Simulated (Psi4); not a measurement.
**One shape, several levels: doublet HI−**

Aim: a comparison of 6 runs (UB3LYP/def2-TZVPPD, UBHLYP/def2-TZVPPD, UBLYP/def2-TZVPPD, UM06-2X/def2-TZVPPD, UPBE/def2-TZVPPD, UTPSS/def2-TZVPPD) of doublet HI−. 

Program for the calculation: Psi4 1.11.

1 further run of the same task is left out (it didn't finish).

**1. The structure to begin with**

The species is HI− (2 atoms), meant as a doublet with charge -1. SMILES of the parent species: `I`. The shape is that of a PBE0-D4/def2-TZVP optimisation. That shape belongs to the parent species and isn't relaxed for this state.

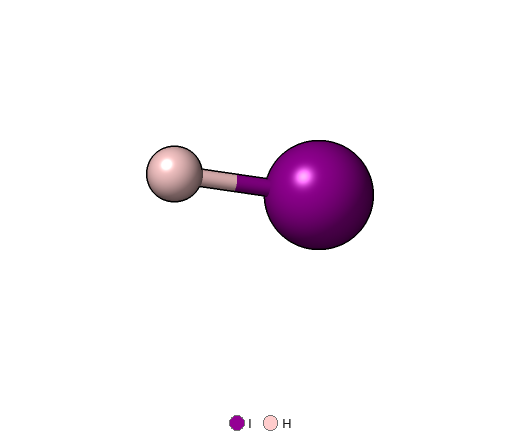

Viewed from a chosen angle; iodine purple, hydrogen pink.

**2. Energy and gradient at UB3LYP/def2-TZVPPD (core potential) (run 1)**

Input file hi.inp:

```
memory 1600 MB

molecule {
  -1 2
  I     -1.29238370     0.46449468    -0.65422318
  H      1.29238370    -0.46449468     0.65422318
  units bohr
  symmetry c1
  no_reorient
  no_com
}

set basis def2-TZVPPD
set reference uks
set puream true
set e_convergence 1e-09
set d_convergence 1e-08
set scf_type pk
set dft_radial_points 99
set dft_spherical_points 590
set maxiter 100

e, wfn = gradient('b3lyp', return_wfn=True)
print_variables()
```

On the command line:

```console
psi4 -i hi.inp -o hi.out -n 1
```

hi.out:

```text
[...]
    !!!  WARNING: ECP capability is in beta. Please check occupations closely.  !!!
[...]
  Running in c1 symmetry.
[...]
  Nuclear repulsion =    8.217251165212909
[...]
  Multiplicity = 2
[...]
  Nalpha       = 14
  Nbeta        = 13
[...]
    Number of basis functions: 76
[...]
   @UKS iter   1:  -297.72069253128836   -1.63684e+00   1.46465e-02 ADIIS/DIIS
[...]
   @UKS iter  15:  -298.38105452388481   -1.57797e-10   6.83971e-09 DIIS
[...]
   @S^2 Observed:                7.521995039E-01
[...]
  @UKS Final Energy:  -298.38105452388481
   => Energetics <=
    Nuclear Repulsion Energy =              8.2172511652129092
    One-Electron Energy =                -540.2427668328998607
    Two-Electron Energy =                 252.1508757706654364
    DFT Exchange-Correlation Energy =     -18.5064146268633074
    Empirical Dispersion Energy =           0.0000000000000000
    VV10 Nonlocal Energy =                  0.0000000000000000
    Total Energy =                       -298.3810545238848135
[...]
  -Total Gradient:
     Atom            X                  Y                   Z
    ------   -----------------  -----------------  -----------------
       1        0.056799047205    -0.020414107592     0.028752491095
       2       -0.056796744261     0.020413279905    -0.028751325220
[...]
```

It took 8.1 s on 1 thread of Intel Xeon 6975P-C (Granite Rapids), shared host; peak memory 0.5 GiB.

**3. Energy and gradient at UBHLYP/def2-TZVPPD (core potential) (run 2)**

Input file hi.xyz:

```xyz
2
HI
I     -0.683900     0.245800    -0.346200
H      0.683900    -0.245800     0.346200
```

Input file run.py:

```python
import psi4

psi4.set_memory(1600000000)
psi4.set_num_threads(1)
psi4.core.set_output_file('output.dat', False)

with open('hi.xyz') as f:
    atoms = ''.join(f.readlines()[2:])
geom = psi4.geometry('-1 2\n' + atoms + 'symmetry c1')

psi4.set_options({
    'basis': 'def2-TZVPPD',
    'reference': 'uks',
    'puream': True,
    'e_convergence': 1e-09,
    'd_convergence': 1e-08,
    'scf_type': 'pk',
    'dft_radial_points': 99,
    'dft_spherical_points': 590,
    'maxiter': 100,
})

E, wfn = psi4.gradient('bhhlyp', return_wfn=True)
psi4.oeprop(wfn, 'LOWDIN_CHARGES', 'WIBERG_LOWDIN_INDICES', 'MAYER_INDICES')
print('gradient / Eh bohr^-1')
print(E.np.round(6))
print(f'energy = {wfn.energy():.10f} Eh')
```

On the command line:

```console
python run.py
```

output.dat:

```text
[...]
    !!!  WARNING: ECP capability is in beta. Please check occupations closely.  !!!
[...]
  Running in c1 symmetry.
[...]
  Nuclear repulsion =    8.217251164594737
[...]
  Multiplicity = 2
[...]
  Nalpha       = 14
  Nbeta        = 13
[...]
    Number of basis functions: 76
[...]
   @UKS iter   1:  -297.68978307362920   -1.92860e+00   1.32653e-02 DIIS/ADIIS
[...]
   @UKS iter  16:  -298.22448146591381   -4.65548e-11   7.30241e-09 DIIS
[...]
   @S^2 Observed:                7.542237224E-01
[...]
  @UKS Final Energy:  -298.22448146591381
   => Energetics <=
    Nuclear Repulsion Energy =              8.2172511645947370
    One-Electron Energy =                -540.4088710183448256
    Two-Electron Energy =                 245.8337673408269097
    DFT Exchange-Correlation Energy =     -11.8666289529906024
    Empirical Dispersion Energy =           0.0000000000000000
    VV10 Nonlocal Energy =                  0.0000000000000000
    Total Energy =                       -298.2244814659138115
[...]
  -Total Gradient:
     Atom            X                  Y                   Z
    ------   -----------------  -----------------  -----------------
       1        0.000000004967     0.000000003690     0.068711736040
       2       -0.000000005050    -0.000000003747    -0.068714053073
[...]
```

Standard output:

```text
gradient / Eh bohr^-1
[[ 0.        0.        0.068712]
 [-0.       -0.       -0.068714]]
energy = -298.2244814659 Eh
```

Wall time 7.8 s (1 thread of Intel Xeon 6975P-C (Granite Rapids), shared host); peak memory 0.5 GiB.

Run 3 isn't shown in full; the table further down has it.

**4. Energy and forces at UM06-2X/def2-TZVPPD (core potential) (run 4)**

Input file job.in:

```
memory 1600 MB

molecule mol {
  -1 2
  I     -0.683900     0.245800    -0.346200
  H      0.683900    -0.245800     0.346200
  symmetry c1
  no_reorient
  no_com
}

set basis def2-TZVPPD
set reference uks
set puream true
set e_convergence 1e-09
set d_convergence 1e-08
set scf_type pk
set dft_radial_points 99
set dft_spherical_points 590
set maxiter 100

result = gradient('m06-2x')
```

On the command line:

```console
psi4 -i job.in -o job.out -n 1
```

job.out:

```text
[...]
    !!!  WARNING: ECP capability is in beta. Please check occupations closely.  !!!
[...]
  Running in c1 symmetry.
[...]
  Nuclear repulsion =    8.217251164594733
[...]
  Multiplicity = 2
[...]
  Nalpha       = 14
  Nbeta        = 13
[...]
    Number of basis functions: 76
[...]
   @UKS iter   1:  -297.70073768342462   -1.95684e+00   1.30781e-02 DIIS/ADIIS
[...]
   @UKS iter  19:  -298.19256605879389   -3.97904e-12   3.74349e-09 DIIS
[...]
   @S^2 Observed:                7.531915819E-01
[...]
  @UKS Final Energy:  -298.19256605879389
   => Energetics <=
    Nuclear Repulsion Energy =              8.2172511645947335
    One-Electron Energy =                -540.2873655270307154
    Two-Electron Energy =                 244.8390480834685832
    DFT Exchange-Correlation Energy =     -10.9614997798264397
    Empirical Dispersion Energy =           0.0000000000000000
    VV10 Nonlocal Energy =                  0.0000000000000000
    Total Energy =                       -298.1925660587938864
[...]
  -Total Gradient:
     Atom            X                  Y                   Z
    ------   -----------------  -----------------  -----------------
       1        0.058265280428    -0.020941090987     0.029494725834
       2       -0.058252021957     0.020936325735    -0.029488014196
[...]
```

Wall time 13 s (1 thread of Intel Xeon 6975P-C (Granite Rapids), shared host); peak memory 0.83 GiB.

Run 5 isn't shown in full; the table further down has it.

**5. The energy at UTPSS/def2-TZVPPD (core potential) (run 6)**

Input file job.dat:

```
memory 1600 mb

molecule {
  -1 2
  I     -0.683900     0.245800    -0.346200
  H      0.683900    -0.245800     0.346200
  units angstrom
  symmetry c1
  no_reorient
  no_com
}

set {
  reference uks
  puream true
  e_convergence 1e-09
  d_convergence 1e-08
  scf_type pk
  dft_radial_points 99
  dft_spherical_points 590
  maxiter 100
}

e_tot, wfn = energy('tpss/def2-TZVPPD', return_wfn=True)
print_variables()
```

On the command line:

```console
psi4 -i job.dat -o job.out -n 1
```

job.out:

```text
[...]
    !!!  WARNING: ECP capability is in beta. Please check occupations closely.  !!!
[...]
  Running in c1 symmetry.
[...]
  Nuclear repulsion =    8.217251164594733
[...]
  Multiplicity = 2
[...]
  Nalpha       = 14
  Nbeta        = 13
[...]
    Number of basis functions: 76
[...]
   @UKS iter   1:  -297.48295140375353   -1.48258e+00   1.51528e-02 ADIIS/DIIS
[...]
   @UKS iter  17:  -298.17091894853723   -1.47793e-12   1.82114e-09 DIIS
[...]
   @S^2 Observed:                7.525278318E-01
[...]
  @UKS Final Energy:  -298.17091894853723
   => Energetics <=
    Nuclear Repulsion Energy =              8.2172511645947335
    One-Electron Energy =                -540.1007200610455357
    Two-Electron Energy =                 256.3275899553708541
    DFT Exchange-Correlation Energy =     -22.6150400074572389
    Empirical Dispersion Energy =           0.0000000000000000
    VV10 Nonlocal Energy =                  0.0000000000000000
    Total Energy =                       -298.1709189485372349
[...]
 Multipole Moments:
 ------------------------------------------------------------------------------------
     Multipole            Electronic (a.u.)      Nuclear  (a.u.)        Total (a.u.)
 ------------------------------------------------------------------------------------
 L = 1.  Multiply by 2.5417464519 to convert [e a0] to [Debye]
 Dipole X            :         33.0004524          -31.0172087            1.9832437
 Dipole Y            :        -11.8606683           11.1478724           -0.7127959
 Dipole Z            :         16.7053030          -15.7013564            1.0039465
 Magnitude           :                                                    2.3343612
[...]
```

It took 13 s on 1 thread of Intel Xeon 6975P-C (Granite Rapids), shared host; peak memory 0.83 GiB.

**6. All runs side by side**

```
run                                 level               properties      task  energy (Eh)  HOMO energy (eV)  LUMO energy (eV)   ⟨S²⟩  wall time
  1   UB3LYP/def2-TZVPPD (core potential)                        –  gradient  -298.381055              2.47              3.47  0.752      8.1 s
  2   UBHLYP/def2-TZVPPD (core potential)  (lowdin, wiberg, mayer)  gradient  -298.224481              1.98              3.95  0.754      7.8 s
  3    UBLYP/def2-TZVPPD (core potential)                        –  gradient  -298.224133              2.97              3.28  0.751      8.1 s
  4  UM06-2X/def2-TZVPPD (core potential)                        –  gradient  -298.192566              1.80              3.10  0.753       13 s
  5     UPBE/def2-TZVPPD (core potential)                        –  gradient  -298.268031              2.82              3.12  0.752      8.4 s
  6    UTPSS/def2-TZVPPD (core potential)                        –    energy  -298.170919              2.84              3.23  0.753       13 s
```

**7. What came out**

| quantity | value |
| --- | --- |
| run 6: total energy | -298.17092 Eh |
| run 6: HOMO energy (highest over α and β) | 2.84 eV |
| run 6: LUMO energy (lowest over α and β) | 3.23 eV |
| run 6: ⟨S²⟩ | 0.753 |

In words: Totals of different functionals can't be ranked against each other. In runs 1, 2, 3, 4, 5, 6 the HOMO lies above zero, so the outermost electron may be held by the basis alone. All runs together took 59 s, the longest 13 s.
